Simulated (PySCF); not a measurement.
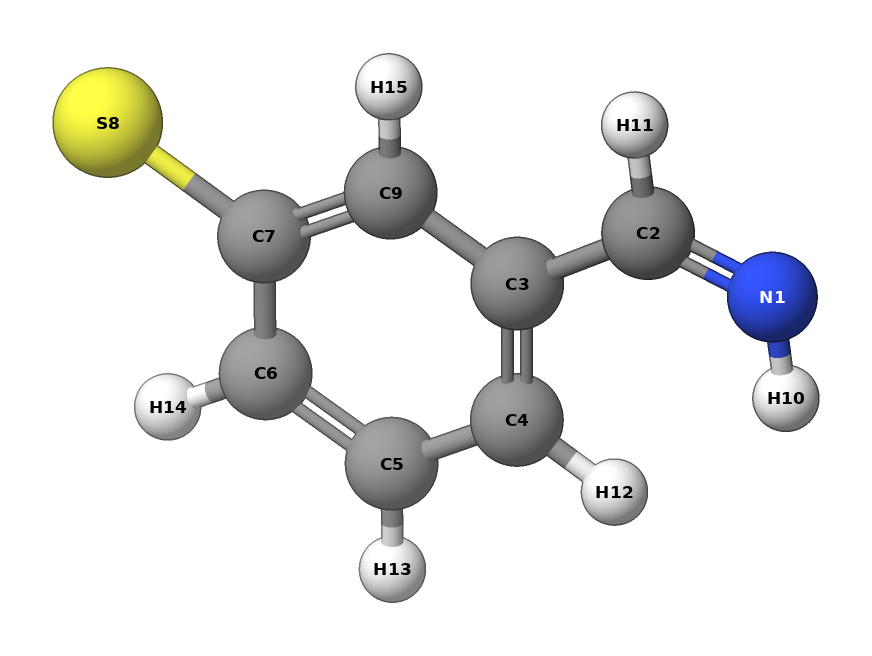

Charge 0, doublet. The geometry was computed by an optimisation with GFN2-xTB. No frequency run is at hand to confirm it as a minimum. Properties computed with UKS B3LYP, pcH-1 on C H N S, non-relativistic (PySCF 2.14.0).

Give the isotropic hyperfine couplings (Fermi-contact term alone) of N1, C2, C3, C4, C5, C6, C7, S8, C9, H10, H11, H12, H13, H14, H15.

```
atom  isotope  a_iso (MHz)
  N1      14N         −0.8
  C2      13C          3.2
  C3      13C        −14.4
  C4      13C         17.2
  C5      13C        −14.8
  C6      13C         13.4
  C7      13C        −23.9
  S8      33S         15.3
  C9      13C         12.4
 H10       1H          1.7
 H11       1H         −0.9
 H12       1H        −12.7
 H13       1H          4.3
 H14       1H        −11.2
 H15       1H        −10.5
```

The run warned: orbitally degenerate or nearly so: second-order g, spin-orbit hyperfine and D do not apply.

Timing: the PySCF run behind this (15 atoms in its input) took 1.7 min of wall time on one thread of Arm Neoverse V1, with a peak memory of 1 GiB. The host was shared with other jobs, which can slow a run.
